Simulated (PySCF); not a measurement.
## C₆NO₆Tc: geometry relaxation

The run: geometry relaxation of C₆NO₆Tc (Tc(NCO)(CO)5), SMILES O=C=[N][Tc](<-[C-]#[O+])(<-[C-]#[O+])(<-[C-]#[O+])(<-[C-]#[O+])<-[C-]#[O+]. Method and program: PBE0-D3(BJ)/def2-SVP geometry optimisation, gas phase (PySCF 2.14.0).

It belongs to a series of runs on one base structure; here: ligand: H to NCO.

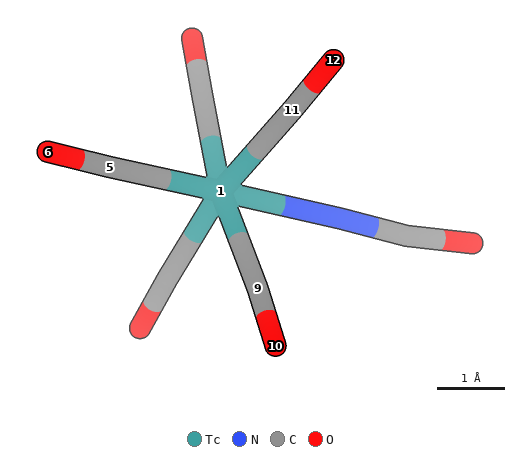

*The structure as given in the input (stick view, seen at a tilt; atoms are numbered from 1 in the order of the input). Sticks mark near contacts.*

## Input
```
{"job": {"xc": "PBE0", "basis": "def2-SVP", "d3": "d3bj", "grid": 1, "maxiter": 30, "shake": 0.03, "kind": "geom"}, "charge": 0, "multiplicity": 1}
Tc     0.065650    -0.075060    -0.408000
N     -0.025280    -0.013690     1.645120
C     -0.089760    -0.013470     2.803130
O      0.051660    -0.005950     3.987850
C      0.005730    -0.016750    -2.400800
O      0.008790     0.018090    -3.519620
C      2.000430    -0.007720    -0.322460
O      3.148410     0.012580    -0.244700
C     -1.969220     0.020150    -0.278150
O     -3.102010    -0.001250    -0.212350
C     -0.018920     1.960020    -0.289410
O      0.029910     3.099950    -0.183710
C     -0.080610    -1.934970    -0.347880
O     -0.044230    -3.085760    -0.185800
```

The first line tells a small driver script what to run in PySCF; the rest is the geometry in Å.

Run on 1 CPU thread, shared host.

Launch command:
```bash
OMP_NUM_THREADS=1 python <driver script> task.json out
```

## Output
```
step   0  E = -814.32701443  max force = 0.094108
step   1  E = -814.34836868  max force = 0.021416
step   2  E = -814.34902340  max force = 0.009255
step   3  E = -814.34985183  max force = 0.006893
step   4  E = -814.35012351  max force = 0.002134
step   5  E = -814.35016564  max force = 0.001089
step   6  E = -814.35017411  max force = 0.000623
step   7  E = -814.35018257  max force = 0.000420
optimisation converged
```

## Trajectory as extended XYZ (Å, eV, eV/Å), 7 of the 8 frames kept, from step=0 to step=7
```
14
Properties=species:S:1:pos:R:3:forces:R:3 step=0 energy=-22158.96674
Tc    0.0657   -0.0751   -0.4080   -3.1761   3.5172  -1.2751
N    -0.0253   -0.0137    1.6451   -0.2484  -0.0927  -3.4060
C    -0.0898   -0.0135    2.8031    1.3060  -0.0184   4.1217
O     0.0517   -0.0060    3.9878   -0.8083   0.0095  -0.3862
C     0.0057   -0.0168   -2.4008    0.6148  -0.3271   3.4919
O     0.0088    0.0181   -3.5196   -0.1917   0.1291  -2.8311
C     2.0004   -0.0077   -0.3225    2.3977  -0.7269   0.0494
O     3.1484    0.0126   -0.2447   -1.5479   0.1813  -0.0862
C    -1.9692    0.0202   -0.2782   -0.3099  -0.6549  -0.1974
O    -3.1020   -0.0013   -0.2124    0.4107   0.2409   0.0924
C    -0.0189    1.9600   -0.2894    1.1380   1.9490   0.3037
O     0.0299    3.1000   -0.1837   -0.4414  -1.6742  -0.1856
C    -0.0806   -1.9350   -0.3479    1.4830  -4.8392   0.8729
O    -0.0442   -3.0858   -0.1858   -0.6265   2.3064  -0.5644
14
Properties=species:S:1:pos:R:3:forces:R:3 step=1 energy=-22159.54782
Tc    0.0083   -0.0115   -0.4241   -0.4602   0.3234  -0.1849
N    -0.0054    0.0265    1.6559   -0.1163  -0.0346  -0.1574
C    -0.0403    0.0116    2.8449    0.3034   0.0121   0.4704
O    -0.0260    0.0058    4.0334   -0.1640  -0.0057  -0.3541
C    -0.0053    0.0033   -2.3728    0.0501   0.0228   1.1012
O    -0.0137    0.0224   -3.5103   -0.0177  -0.0089  -0.8661
C     1.9915   -0.0789   -0.3444    0.4584   0.3086   0.0449
O     3.1278   -0.0967   -0.2688   -0.4350  -0.0949  -0.0392
C    -2.0210    0.0026   -0.3196    0.4690  -0.0643  -0.0660
O    -3.1503   -0.0195   -0.2455   -0.1343   0.0286   0.0378
C     0.0117    2.0434   -0.2903    0.1847  -0.4653  -0.0560
O     0.0383    3.1711   -0.1833   -0.0618  -0.1562   0.0000
C     0.0205   -1.9941   -0.3305   -0.0498  -0.7771   0.2713
O     0.0447   -3.1298   -0.2012   -0.0264   0.9116  -0.2020
14
Properties=species:S:1:pos:R:3:forces:R:3 step=2 energy=-22159.56563
Tc   -0.0083   -0.0092   -0.4240    0.2289   0.3112   0.0772
N    -0.0063    0.0145    1.6551   -0.0103  -0.0445   0.2840
C    -0.0367   -0.0080    2.8478   -0.0158   0.0204  -0.2148
O    -0.0667   -0.0224    4.0320    0.0128  -0.0065  -0.0385
C    -0.0174    0.0030   -2.3520   -0.0595  -0.0359  -0.0861
O    -0.0292    0.0165   -3.4971    0.0192   0.0006  -0.0719
C     1.9811    0.0350   -0.3464    0.0937  -0.3022   0.0296
O     3.1128    0.0646   -0.2744    0.0376   0.0493  -0.0068
C    -2.0104   -0.0474   -0.3223    0.1347   0.1566  -0.0131
O    -3.1395   -0.0890   -0.2412   -0.1460  -0.0056   0.0191
C     0.1101    1.9963   -0.3095   -0.4759  -0.3661  -0.0370
O     0.1832    3.1202   -0.2097    0.1154   0.3308   0.0355
C    -0.0399   -1.9951   -0.3144    0.0660   0.0310   0.0431
O    -0.0522   -3.1229   -0.2005   -0.0007  -0.1392  -0.0203
14
Properties=species:S:1:pos:R:3:forces:R:3 step=4 energy=-22159.59557
Tc    0.0039   -0.0005   -0.4247   -0.1060   0.1097  -0.0147
N     0.0077    0.0158    1.6566   -0.0019  -0.0199  -0.0479
C    -0.0216   -0.0103    2.8466    0.0067   0.0068   0.0112
O    -0.0466   -0.0308    4.0306   -0.0031  -0.0025   0.0096
C    -0.0109    0.0010   -2.3643    0.0317   0.0066   0.0611
O    -0.0219    0.0070   -3.5098   -0.0055  -0.0092   0.0270
C     2.0020   -0.0235   -0.3353    0.0287   0.0212  -0.0237
O     3.1340   -0.0365   -0.2586   -0.0504  -0.0060   0.0054
C    -1.9997    0.0105   -0.3224    0.0687  -0.0420  -0.0056
O    -3.1305    0.0013   -0.2380    0.0044   0.0253   0.0055
C     0.0241    2.0056   -0.3120    0.0474  -0.0454  -0.0274
O     0.0480    3.1349   -0.2117   -0.0236  -0.0477   0.0019
C    -0.0058   -1.9942   -0.3110    0.0171  -0.0823   0.0189
O    -0.0021   -3.1242   -0.2029   -0.0144   0.0854  -0.0214
14
Properties=species:S:1:pos:R:3:forces:R:3 step=5 energy=-22159.59671
Tc    0.0034    0.0021   -0.4230    0.0011   0.0560  -0.0022
N     0.0044    0.0116    1.6570    0.0095  -0.0098   0.0050
C    -0.0265   -0.0180    2.8472   -0.0058   0.0062  -0.0085
O    -0.0548   -0.0424    4.0310    0.0034  -0.0021   0.0047
C    -0.0067    0.0025   -2.3581   -0.0085  -0.0079  -0.0189
O    -0.0159    0.0064   -3.5037    0.0038  -0.0046   0.0111
C     2.0021   -0.0158   -0.3422    0.0016  -0.0031   0.0176
O     3.1339   -0.0271   -0.2693   -0.0013   0.0004  -0.0041
C    -1.9954    0.0114   -0.3169    0.0023  -0.0145  -0.0048
O    -3.1260    0.0060   -0.2288   -0.0020   0.0154   0.0044
C     0.0283    2.0028   -0.3204    0.0023  -0.0262   0.0065
O     0.0506    3.1325   -0.2247   -0.0084   0.0052  -0.0049
C    -0.0083   -1.9931   -0.3057    0.0100  -0.0427   0.0031
O    -0.0087   -3.1225   -0.1989   -0.0081   0.0277  -0.0090
14
Properties=species:S:1:pos:R:3:forces:R:3 step=6 energy=-22159.59694
Tc    0.0025    0.0032   -0.4236    0.0009  -0.0028   0.0240
N     0.0092    0.0115    1.6562    0.0000  -0.0088   0.0136
C    -0.0184   -0.0182    2.8465   -0.0076   0.0039  -0.0097
O    -0.0435   -0.0433    4.0304    0.0048  -0.0007   0.0031
C    -0.0080   -0.0001   -2.3583    0.0073   0.0038  -0.0321
O    -0.0171    0.0003   -3.5039    0.0006  -0.0052   0.0132
C     2.0012   -0.0150   -0.3339    0.0054  -0.0018  -0.0135
O     3.1326   -0.0270   -0.2564    0.0043   0.0013   0.0063
C    -1.9952    0.0150   -0.3212   -0.0037  -0.0068   0.0058
O    -3.1260    0.0152   -0.2339   -0.0059   0.0091   0.0008
C     0.0244    2.0005   -0.3206    0.0004   0.0043  -0.0054
O     0.0421    3.1303   -0.2253   -0.0045   0.0167  -0.0006
C    -0.0100   -1.9936   -0.3081    0.0025   0.0071  -0.0049
O    -0.0132   -3.1228   -0.2047   -0.0046  -0.0201  -0.0008
14
Properties=species:S:1:pos:R:3:forces:R:3 step=7 energy=-22159.59717
Tc    0.0034    0.0039   -0.4227    0.0059  -0.0170   0.0006
N     0.0093    0.0090    1.6575   -0.0013  -0.0028  -0.0038
C    -0.0182   -0.0217    2.8477    0.0006   0.0015   0.0013
O    -0.0420   -0.0484    4.0316    0.0004   0.0002  -0.0003
C    -0.0051   -0.0014   -2.3583   -0.0012   0.0016  -0.0008
O    -0.0124   -0.0040   -3.5038    0.0017  -0.0026   0.0020
C     2.0027   -0.0145   -0.3343   -0.0078  -0.0007  -0.0017
O     3.1341   -0.0268   -0.2567    0.0065   0.0019   0.0028
C    -1.9942    0.0194   -0.3182   -0.0094  -0.0037   0.0042
O    -3.1248    0.0260   -0.2289    0.0037   0.0038  -0.0001
C     0.0216    2.0011   -0.3238    0.0060   0.0116   0.0054
O     0.0343    3.1314   -0.2317   -0.0030   0.0037  -0.0047
C    -0.0110   -1.9943   -0.3080    0.0007   0.0216  -0.0056
O    -0.0171   -3.1237   -0.2070   -0.0029  -0.0192   0.0008
```

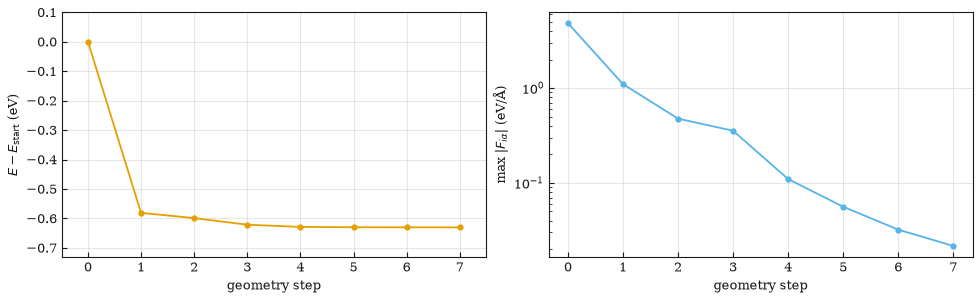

*Progress of the relaxation, step by step (steps are counted from 0).*

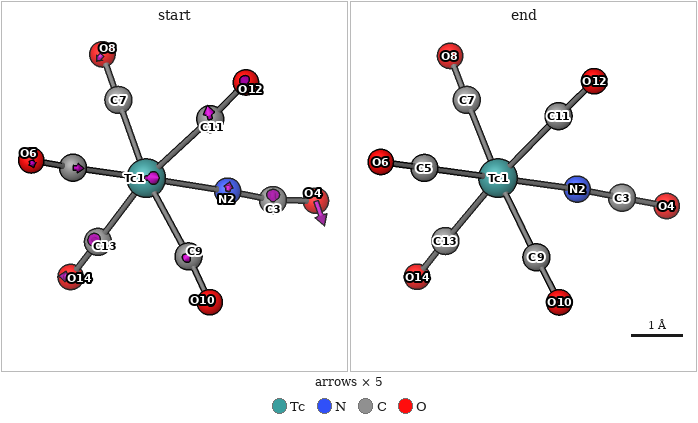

*Before (left) and after (right) the relaxation, at one scale (ball-and-stick view, seen at a tilt). The pink arrows give the displacements, magnified 5 times.*

The atom that moves furthest after the best rigid fit is O4 (0.11 Å). By element the largest moves are O 0.11 Å, Tc 0.10 Å, C 0.10 Å, N 0.04 Å. Among the contacts that change: Tc1–C13 1.867 → 2.001 Å, Tc1–C7 1.938 → 2.001 Å, Tc1–C5 1.995 → 1.936 Å, Tc1–C11 2.040 → 2.000 Å. Among the angles that change: N2–C3–O4 170.0° → 179.7°, Tc1–C13–O14 171.2° → 178.2°, C7–Tc1–C13 96.4° → 89.7°. Over 7 geometry steps the energy falls by 0.630 eV. The largest force component goes from 4.8 to 0.022 eV/Å. (Atoms are counted from 1 in the order of the input.)

## Key numbers

| quantity | value |
| --- | --- |
| outcome | converged |
| total energy | −814.350183 hartree |
| dipole moment | 5.26 D |
| point group | Cs |
| wall time | 4.3 min |
| peak memory | 1.2 GiB |

The run takes a singlet; with an open-shell metal another spin state may lie lower.

Hardware: one thread of Arm Neoverse V2. The machine was shared with other jobs.
